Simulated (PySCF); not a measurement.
# Run report: BH$_{3}$O$_{3}$, single-point calculation

System: BH$_{3}$O$_{3}$.
Method: RKS-based PBE0, B def2-TZVP, O def2-TZVP, H def2-TZVP; non-relativistic Hamiltonian; density fitting (PySCF 2.14.0).

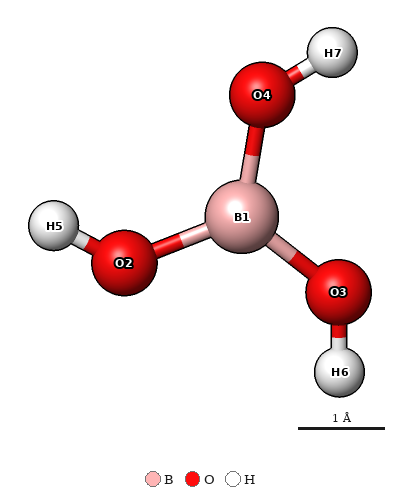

Fig. 1: The structure (ball-and-stick view, seen at a tilt; atoms are numbered from 1 in the order of the input).

Input file
```python
from pyscf import gto, scf, dft
mol = gto.M(atom='''
B      0.000000     0.000000     0.000000
O      1.480000     0.000000     0.000000
O     -0.740000     1.281700     0.000000
O     -0.740000    -1.281700     0.000000
H      2.097100    -0.735400     0.000000
H     -0.411700     2.183800     0.000000
H     -1.685400    -1.448400     0.000000''',
    basis={'B': 'def2-TZVP', 'O': 'def2-TZVP', 'H': 'def2-TZVP'},
    charge=0, spin=0)
mf = dft.RKS(mol, xc='PBE0')
mf.grids.atom_grid = (50, 194)
aux = {'B': 'def2-universal-JKFIT', 'O': 'def2-universal-JKFIT', 'H': 'def2-universal-JKFIT'}
mf = mf.density_fit(auxbasis=aux)
mf.conv_tol = 1e-08
mf.diis_space = 10
mf.max_cycle = 60
mf.init_guess = 'minao'
mf.verbose = 4
mf.kernel()
```

The script is an equivalent of the set-up of the self-consistent field. The run itself was carried out by a driver, which started from the orbitals of the step before it where there was one and computed the further properties.

Hardware: 4 threads of Arm Neoverse N1, 24 GiB of memory available, shared host.

Run as:
```bash
OMP_NUM_THREADS=4 python axn.py task.json out
```

Output
```
init E= -252.361014863213
  HOMO = -0.4323517182271  LUMO = -0.0403570109899469  gap/eV = 10.66672
cycle= 1 E= -252.084732143087  delta_E= 0.276  |g|= 1.06  |ddm|= 1.89
  HOMO = -0.195410866204148  LUMO = 0.0438750815606639  gap/eV = 6.51130
cycle= 2 E= -251.850837132157  delta_E= 0.234  |g|= 1.57  |ddm|= 1.31
  HOMO = -0.335506680645879  LUMO = 0.0153998637482786  gap/eV = 9.54865
cycle= 3 E= -252.281234247361  delta_E= -0.43  |g|= 0.0564  |ddm|= 0.805
  HOMO = -0.336171932195547  LUMO = 0.0159997609905709  gap/eV = 9.58308
cycle= 4 E= -252.281835031908  delta_E= -0.000601  |g|= 0.02  |ddm|= 0.0615
  HOMO = -0.333792928695999  LUMO = 0.0172417341432336  gap/eV = 9.55214
cycle= 5 E= -252.281927073164  delta_E= -9.2e-05  |g|= 0.0032  |ddm|= 0.0187
  HOMO = -0.334177631004509  LUMO = 0.0170538973559324  gap/eV = 9.55750
cycle= 6 E= -252.281929067334  delta_E= -1.99e-06  |g|= 0.00037  |ddm|= 0.00303
  HOMO = -0.334203708539775  LUMO = 0.0170510712505134  gap/eV = 9.55813
cycle= 7 E= -252.281929097234  delta_E= -2.99e-08  |g|= 2.17e-05  |ddm|= 0.000301
  HOMO = -0.33420014183404  LUMO = 0.0170515288898656  gap/eV = 9.55804
cycle= 8 E= -252.281929097275  delta_E= -4.12e-11  |g|= 2.6e-05  |ddm|= 3.57e-05
  HOMO = -0.334201161723113  LUMO = 0.0170516652591139  gap/eV = 9.55808
```

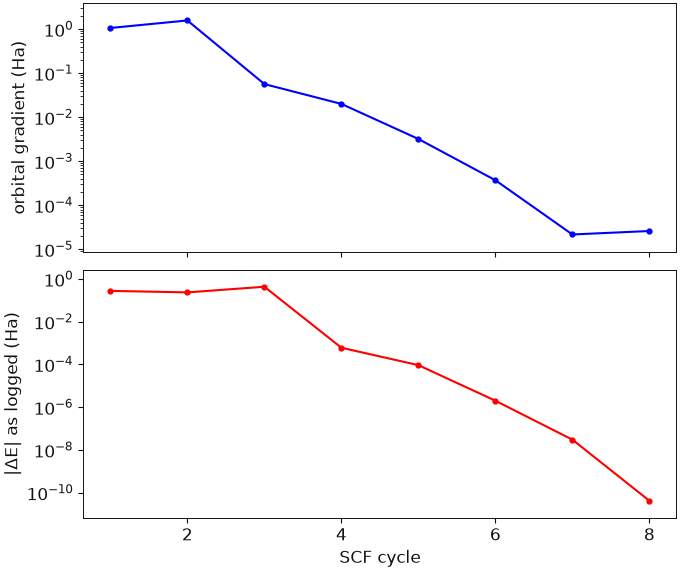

Fig. 2: Convergence of the self-consistent field: orbital gradient and size of the energy change against the SCF cycle. The residual falls almost steadily, with no more than small rises.

```
Extra cycle  E= -252.281929097057  delta_E= 2.18e-10  |g|= 4.43e-05  |ddm|= 3.15e-05
converged SCF energy = -252.281929097057
```

Key numbers

```json
{"quantity": "outcome", "value": "converged"}
{"quantity": "SCF energy", "value": "−252.281929 hartree"}
{"quantity": "wall time", "value": "8.4 s (CPU time 28 s)"}
{"quantity": "peak memory", "value": "0.56 GiB"}
```
